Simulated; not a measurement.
# 128-atom supercell of diamond C with displaced atoms

Aim: forces and frontier levels of a cell whose atoms are off their sites, by PBE and r²SCAN.

Program: an electronic-structure code, PAW, plane waves. These are calculated values, not measurements.

### Step 1. The system as built

128 atoms (128 C); a = 10.052 Å, b = 10.052 Å, c = 10.052 Å, α = 60.00°, β = 60.00°, γ = 60.00°. All atoms were shaken off their sites by about 0.12 Å along each axis.

The runs, in order: (2) PBE single point at the single k point (¼, ¼, ¼), on 1 × NVIDIA H100 80GB HBM3 with 2 threads of AMD EPYC 7R13; (3) r²SCAN single point at the single k point (¼, ¼, ¼), on 1 × NVIDIA H100 80GB HBM3 with 2 threads of AMD EPYC 7R13.

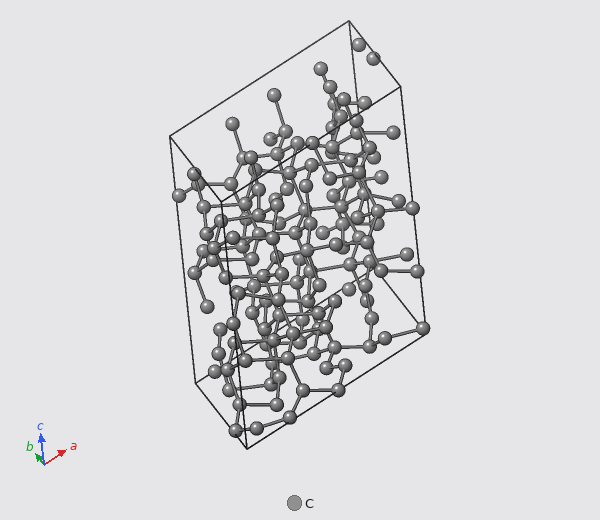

The starting cell, seen slightly off an axis (carbon grey). Atoms on faces are repeated.

### Step 2. PBE single point

in.yaml reads:

```yaml
crystal:
  lattice:
    - [0.000000, 7.107606, 7.107606]
    - [7.107606, 0.000000, 7.107606]
    - [7.107606, 7.107606, 0.000000]
  atoms:
    - { symbol: C, position: [0.987665, 0.007096, 0.025660] }
    - { symbol: C, position: [0.512661, 0.013796, 0.995692] }
    - { symbol: C, position: [0.996110, 0.523294, 0.975628] }
    - { symbol: C, position: [0.998124, 0.005337, 0.507284] }
    - { symbol: C, position: [0.257651, 0.250028, 0.254349] }
    - { symbol: C, position: [0.514793, 0.481874, 0.017694] }
    - { symbol: C, position: [0.512372, 0.969539, 0.512067] }
    - { symbol: C, position: [0.767931, 0.257770, 0.234068] }
    - { symbol: C, position: [0.973664, 0.527863, 0.505213] }
    - { symbol: C, position: [0.272067, 0.727236, 0.231645] }
    - { symbol: C, position: [0.246864, 0.250259, 0.763901] }
    - { symbol: C, position: [0.487084, 0.497043, 0.515337] }
    - { symbol: C, position: [0.780228, 0.723903, 0.259029] }
    - { symbol: C, position: [0.756143, 0.242817, 0.751245] }
    - { symbol: C, position: [0.241099, 0.770383, 0.755163] }
    - { symbol: C, position: [0.789628, 0.714430, 0.741817] }
    - { symbol: C, position: [0.081408, 0.082475, 0.024037] }
    - { symbol: C, position: [0.572130, 0.058027, 0.056060] }
    - { symbol: C, position: [0.067776, 0.548183, 0.061409] }
    - { symbol: C, position: [0.057757, 0.070482, 0.584764] }
    - { symbol: C, position: [0.317690, 0.318698, 0.308591] }
    - { symbol: C, position: [0.570959, 0.557645, 0.071524] }
    - { symbol: C, position: [0.589032, 0.055210, 0.538153] }
    - { symbol: C, position: [0.822488, 0.329312, 0.287360] }
    - { symbol: C, position: [0.054689, 0.549903, 0.593479] }
    - { symbol: C, position: [0.313841, 0.806040, 0.298595] }
    - { symbol: C, position: [0.285124, 0.353983, 0.821971] }
    - { symbol: C, position: [0.568317, 0.569788, 0.550167] }
    - { symbol: C, position: [0.816564, 0.831809, 0.307682] }
    - { symbol: C, position: [0.825969, 0.330249, 0.806854] }
    - { symbol: C, position: [0.327599, 0.801820, 0.810301] }
    - { symbol: C, position: [0.835086, 0.807190, 0.792146] }
    - { symbol: C, position: [0.988286, 0.006141, 0.255961] }
    - { symbol: C, position: [0.242324, 0.267221, 0.995268] }
    - { symbol: C, position: [0.480471, 0.007946, 0.266634] }
    - { symbol: C, position: [0.755685, 0.250146, 0.995841] }
    - { symbol: C, position: [0.022205, 0.506292, 0.240843] }
    - { symbol: C, position: [0.277163, 0.752994, 0.985979] }
    - { symbol: C, position: [0.013970, 0.988661, 0.755810] }
    - { symbol: C, position: [0.242493, 0.266785, 0.516682] }
    - { symbol: C, position: [0.517912, 0.503839, 0.222774] }
    - { symbol: C, position: [0.767894, 0.748413, 0.981067] }
    - { symbol: C, position: [0.521268, 0.983470, 0.748451] }
    - { symbol: C, position: [0.759249, 0.232970, 0.520193] }
    - { symbol: C, position: [0.024494, 0.505156, 0.724809] }
    - { symbol: C, position: [0.260015, 0.737142, 0.502895] }
    - { symbol: C, position: [0.493630, 0.511503, 0.750955] }
    - { symbol: C, position: [0.763650, 0.741817, 0.471754] }
    - { symbol: C, position: [0.056403, 0.067973, 0.313639] }
    - { symbol: C, position: [0.287806, 0.341853, 0.063765] }
    - { symbol: C, position: [0.556047, 0.066799, 0.320812] }
    - { symbol: C, position: [0.796733, 0.314031, 0.073640] }
    - { symbol: C, position: [0.056409, 0.559436, 0.308320] }
    - { symbol: C, position: [0.343218, 0.788676, 0.054303] }
    - { symbol: C, position: [0.061012, 0.079846, 0.805244] }
    - { symbol: C, position: [0.328498, 0.289624, 0.546414] }
    - { symbol: C, position: [0.558828, 0.557363, 0.309560] }
    - { symbol: C, position: [0.812047, 0.820054, 0.048975] }
    - { symbol: C, position: [0.589918, 0.042001, 0.808219] }
    - { symbol: C, position: [0.822572, 0.299937, 0.569023] }
    - { symbol: C, position: [0.040584, 0.576203, 0.807040] }
    - { symbol: C, position: [0.315177, 0.827981, 0.564332] }
    - { symbol: C, position: [0.561437, 0.559386, 0.826891] }
    - { symbol: C, position: [0.796812, 0.811175, 0.612932] }
    - { symbol: C, position: [0.006760, 0.239338, 0.007960] }
    - { symbol: C, position: [0.263313, 0.000021, 0.245348] }
    - { symbol: C, position: [0.510118, 0.216934, 0.032230] }
    - { symbol: C, position: [0.740909, 0.971900, 0.270365] }
    - { symbol: C, position: [0.987341, 0.777292, 0.967697] }
    - { symbol: C, position: [0.993232, 0.278623, 0.466172] }
    - { symbol: C, position: [0.274739, 0.501978, 0.223921] }
    - { symbol: C, position: [0.509296, 0.746605, 0.995347] }
    - { symbol: C, position: [0.254699, 0.022915, 0.728098] }
    - { symbol: C, position: [0.479081, 0.241732, 0.516494] }
    - { symbol: C, position: [0.756207, 0.493251, 0.263025] }
    - { symbol: C, position: [0.743317, 0.031344, 0.764221] }
    - { symbol: C, position: [0.995127, 0.738756, 0.518821] }
    - { symbol: C, position: [0.242568, 0.502671, 0.745529] }
    - { symbol: C, position: [0.469370, 0.765657, 0.490278] }
    - { symbol: C, position: [0.731091, 0.514049, 0.744082] }
    - { symbol: C, position: [0.051799, 0.281856, 0.081565] }
    - { symbol: C, position: [0.314115, 0.043641, 0.309179] }
    - { symbol: C, position: [0.582327, 0.296697, 0.060691] }
    - { symbol: C, position: [0.807863, 0.044168, 0.333043] }
    - { symbol: C, position: [0.062625, 0.806053, 0.069719] }
    - { symbol: C, position: [0.060996, 0.336916, 0.575844] }
    - { symbol: C, position: [0.316832, 0.578582, 0.298482] }
    - { symbol: C, position: [0.554615, 0.828452, 0.044328] }
    - { symbol: C, position: [0.306736, 0.069009, 0.825228] }
    - { symbol: C, position: [0.530890, 0.326439, 0.577385] }
    - { symbol: C, position: [0.829502, 0.544289, 0.323516] }
    - { symbol: C, position: [0.815348, 0.043785, 0.826749] }
    - { symbol: C, position: [0.072586, 0.819622, 0.548868] }
    - { symbol: C, position: [0.321432, 0.539472, 0.835431] }
    - { symbol: C, position: [0.545893, 0.834656, 0.575346] }
    - { symbol: C, position: [0.802593, 0.562331, 0.821408] }
    - { symbol: C, position: [0.242917, 0.007509, 0.012673] }
    - { symbol: C, position: [0.757479, 0.029162, 0.967722] }
    - { symbol: C, position: [0.004526, 0.267807, 0.247635] }
    - { symbol: C, position: [0.272631, 0.477758, 0.007330] }
    - { symbol: C, position: [0.251734, 0.027860, 0.479558] }
    - { symbol: C, position: [0.500494, 0.224086, 0.256721] }
    - { symbol: C, position: [0.751411, 0.512063, 0.978267] }
    - { symbol: C, position: [0.746396, 0.024773, 0.482249] }
    - { symbol: C, position: [0.988473, 0.791019, 0.239400] }
    - { symbol: C, position: [0.998643, 0.260992, 0.745042] }
    - { symbol: C, position: [0.245725, 0.493859, 0.522447] }
    - { symbol: C, position: [0.520953, 0.722643, 0.239265] }
    - { symbol: C, position: [0.511473, 0.254752, 0.758047] }
    - { symbol: C, position: [0.743785, 0.504837, 0.500190] }
    - { symbol: C, position: [0.983228, 0.766077, 0.737788] }
    - { symbol: C, position: [0.494900, 0.750431, 0.763379] }
    - { symbol: C, position: [0.336034, 0.049711, 0.067136] }
    - { symbol: C, position: [0.796283, 0.065099, 0.059665] }
    - { symbol: C, position: [0.061212, 0.288835, 0.324362] }
    - { symbol: C, position: [0.310857, 0.559812, 0.053839] }
    - { symbol: C, position: [0.295276, 0.076026, 0.550059] }
    - { symbol: C, position: [0.542894, 0.320802, 0.324775] }
    - { symbol: C, position: [0.837393, 0.553190, 0.061607] }
    - { symbol: C, position: [0.825085, 0.048492, 0.564053] }
    - { symbol: C, position: [0.053410, 0.784975, 0.342063] }
    - { symbol: C, position: [0.063814, 0.321627, 0.807570] }
    - { symbol: C, position: [0.306547, 0.542948, 0.581984] }
    - { symbol: C, position: [0.572245, 0.823477, 0.283031] }
    - { symbol: C, position: [0.564983, 0.311522, 0.802363] }
    - { symbol: C, position: [0.817012, 0.588529, 0.544971] }
    - { symbol: C, position: [0.081912, 0.824922, 0.813214] }
    - { symbol: C, position: [0.561795, 0.798858, 0.809886] }
  symmetry: { detect: false }
kpoints:
  mp_grid: { grid: [1, 1, 1], shift: [0.25, 0.25, 0.25] }
hamiltonian:
  xc: pbe
scf:
  occupations: { method: fermi_dirac, width: 0.01 }
output:
  forces: true
  eigenvalues: true
  populations: true
  eigenstates: { kpoints: [[0.25, 0.25, 0.25]], e_range: [-6.0, 6.0], localisation: true }
```

Launch:

```sh
$ dft run in.yaml --threads 2 --pin off --max-ram 20900MiB --runs-dir r --events-out ev --progress --plain --backend cuda --devices 0, --max-vram 18GiB
```

The log of the run:

```text
Pseudopotentials: kind: paw
Functional definition: PBE
  parameter kappa = 0.804
  parameter beta = 0.06672455060314922
  exchange = pbe_x(kappa = kappa, mu = beta*pi^2/3)
  correlation = pbe_c(beta = beta)
Crystal: 128 atoms, lattice volume = 718.125 Å³
Basis set: ecut = 420 eV, 14163 PW (Γ), exchange–correlation on 144×144×144 points (8 copies of the dense FFT grid, shifted against one another)
Bands: 384, of which v1, the nominal top of the filled ones, is band 256 counted from 1 (255 counted from 0)
Symmetry: 1 space group operations
k-points: 1
Non-local potential: C, projectors of the file, l = 0: 2, l = 1: 2, l = 2: 1
PAW form: soft (Blöchl's): semilocal exchange-correlation on the pseudo side does not see the compensation charge
PAW one-centre angular grid: C, 110 points (default); XC on 64 Gauss nodes
Initial density: superposition of atomic densities (neutral atoms: chi_scale 0, normalization atom), corrected by the library's trained network
Initial wavefunctions: pseudopotential atomic-orbital guess
Functional: x = pbe(κ = 0.804, μ = 0.2195149727645171), c = pbe(β = 0.06672455060314922)
SCF iter   1: F=—  HF=-31961.606378 eV  |F-HF|=—  |Δ(HF+E_count)|=         —  Δρ=1.18e-2  dr2=1.18e0  ethr=1.77e-3  ⟨swp⟩=7.0  Hψ=1586  notcnv=0  defer=99
preconditioner: auto → Resta (q_TF=auto, 2.579 Å⁻¹)  ε∞=4.8  [insulator: Δε(μ)=0.807 eV  Ē_g=16.073 eV  σ=0.010 eV  W_gap=1.00  n_scr=180 (ndim 8)  ℏωp=31.4 eV  f_vac=0.000  D(μ)=0.00/eV (n_scr^D=0)  ε∞_Penn≈4.8]
SCF iter   2: F=—  HF=-31961.457767 eV  |F-HF|=—  |Δ(HF+E_count)|=   1.49e-1  Δρ=6.18e-3  dr2=3.46e-1  ethr=2.31e-4  ⟨swp⟩=2.0  Hψ=448  notcnv=0  defer=122
SCF iter   3: F=—  HF=-31961.394005 eV  |F-HF|=—  |Δ(HF+E_count)|=   6.38e-2  Δρ=8.34e-4  dr2=6.38e-3  ethr=6.75e-5  ⟨swp⟩=2.0  Hψ=433  notcnv=0  defer=122
SCF iter   4: F=—  HF=-31961.393975 eV  |F-HF|=—  |Δ(HF+E_count)|=   3.00e-5  Δρ=1.76e-4  dr2=2.64e-4  ethr=1.25e-6  ⟨swp⟩=2.0  Hψ=476  notcnv=0  defer=122
SCF iter   5: F=—  HF=-31961.393940 eV  |F-HF|=—  |Δ(HF+E_count)|=   3.54e-5  Δρ=3.41e-5  dr2=8.76e-6  ethr=5.16e-8  ⟨swp⟩=2.0  Hψ=489  notcnv=0  defer=122
SCF iter   6: F=—  HF=-31961.394224 eV  |F-HF|=—  |Δ(HF+E_count)|=   2.84e-4  Δρ=6.48e-6  dr2=3.53e-7  ethr=1.71e-9  ⟨swp⟩=3.0  Hψ=640  notcnv=0  defer=122
SCF iter   7: F=-31961.394224 eV  HF=-31961.394224 eV  |F-HF|=3.75e-9  |Δ(HF+E_count)|=   6.25e-9  Δρ=1.31e-6  dr2=1.23e-8  ethr=1.95e-11  ⟨swp⟩=14.0  Hψ=2122  notcnv=0
SCF 1 converged in 7 iterations: F = -31961.394224 eV  dr2 = 1.23e-8
NSCF: frozen V_eff on 1 k-points
SCF converged after 7 iterations
Free energy (F): -31961.394224 eV
Harris-Foulkes:  -31961.394224 eV  (|F-HF|=3.75e-9)
Internal energy: -31961.394224 eV  (E = F + TS)
E sigma→0 (E₀):  -31961.394224 eV
Fermi energy:    15.101423 eV
--- Per-component energies (eV) ---
  E_band       = 2201.303161
  E_kinetic    = 12060.151169
  E_local      = -8823.007657  (includes V_loc(G=0)·N_el)
  E_nonlocal   = 3537.583360
  E_hartree    = 2051.697099
  E_xc         = -6274.628600
  E_vxc        = -7790.076647  (∫ρ·V_xc dr)
  E_paw        = -12729.005989  (= ΣΔE_a)
  E_vpaw       = -886.742537  (= ΣTr[D̂ρ^β])
  E_aug_tail   = 0.001108  (compensation charges beyond the density's cutoff)
  E_ewald      = -21784.184713
  E_smearing   = -0.000000  (= −TS)
  E_closure    = 0.000000  (closes the sum)
  Σ components = -31961.394224   (vs F -31961.394224, Δ=0.00e0)
--- Forces (eV/Å), atoms counted from 1 ---
  atom   1  C     -7.87264679    -3.86573261     1.99609470
  atom   2  C     -6.51801594    -2.82801630    -7.16274829
[... 4 atoms left out ...]
  atom   7  C     15.11234856   -18.53077309    20.31737808
[... 17 atoms left out ...]
  atom  25  C    -19.12811451   -25.11311653    21.29641153
[... 19 atoms left out ...]
  atom  45  C     20.75375892    21.61824645   -23.85546539
[... 4 atoms left out ...]
  atom  50  C    -14.98402826    17.40336691   -19.88796161
[... 13 atoms left out ...]
  atom  64  C    -14.31010458   -15.40937198    14.94256026
[... 3 atoms left out ...]
  atom  68  C     14.25012997   -17.25304618    13.03506646
[... 26 atoms left out ...]
  atom  95  C    -19.07000885    15.18558439   -17.02187982
[... 4 atoms left out ...]
  atom 100  C     11.83875008   -15.15860608    13.72695655
[... 28 atoms left out ...]
  max |Σ_I F_I| component: 2.70e-5 eV/Å
--- Band table (eV) ---
  k-point 0: bands = [... 244 lower levels ..., "12.7067", "12.7218", "12.9384", "13.0059", "13.0732", "13.2615", "13.4369", "13.6743", "13.7859", "14.2116", "14.3866", "14.7025", "15.5003", "15.6883", "15.9257", "15.9796", "16.1097", "16.2026", "16.3792", "16.5375", "16.5907", "16.6823", "16.8949", "16.9801", ... 116 higher levels ...]
--- Löwdin populations: 128 sites ---
  site symbol       q [e]
     0      C      3.9805
     1      C      3.9608
[... 126 atoms left out ...]
  spilling = 0.004986 (of n_electrons = 512.000000)
```

It took 8.4 s on 1 × NVIDIA H100 80GB HBM3 with 2 threads of AMD EPYC 7R13, shared host; peak host memory 1.6 GiB.

Spacing of the frontier levels at the single k point (¼, ¼, ¼): 0.80 eV (14.703 to 15.500 eV).

The states next to the gap (eigenstates.tsv), from the top filled level:

| level (eV) | spin | filling | atoms sharing it | main element | its share | largest atom |
| --- | --- | --- | --- | --- | --- | --- |
| -0.49 | both | 2.00 | 35.9 | C | 1.00 | – |
| -0.32 | both | 2.00 | 79.3 | C | 1.00 | – |
| 0.00 | both | 2.00 | 69.6 | C | 1.00 | – |
| 0.80 | both | 0.00 | 41.9 | C | 1.00 | – |
| 0.99 | both | 0.00 | 78.1 | C | 1.00 | – |
| 1.22 | both | 0.00 | 63.3 | C | 1.00 | – |
| 1.28 | both | 0.00 | 80.8 | C | 1.00 | – |

Forces on the displaced atoms, rms: C 12.78 eV/Å; the largest is 38.30 eV/Å.

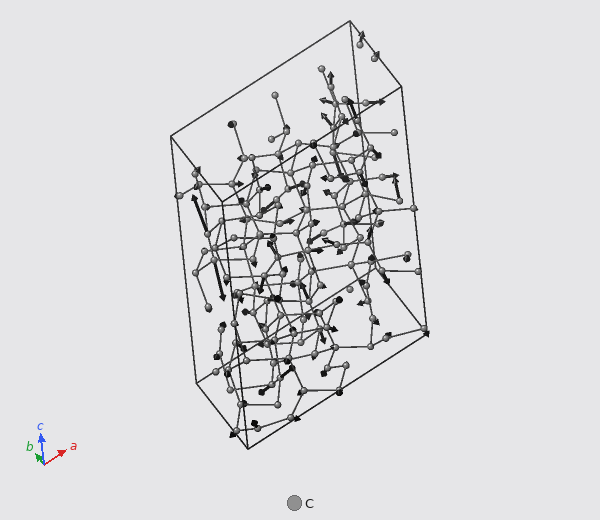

Forces as black arrows, 0.05 Å for 1 eV/Å.

[end of part 1 of 2]
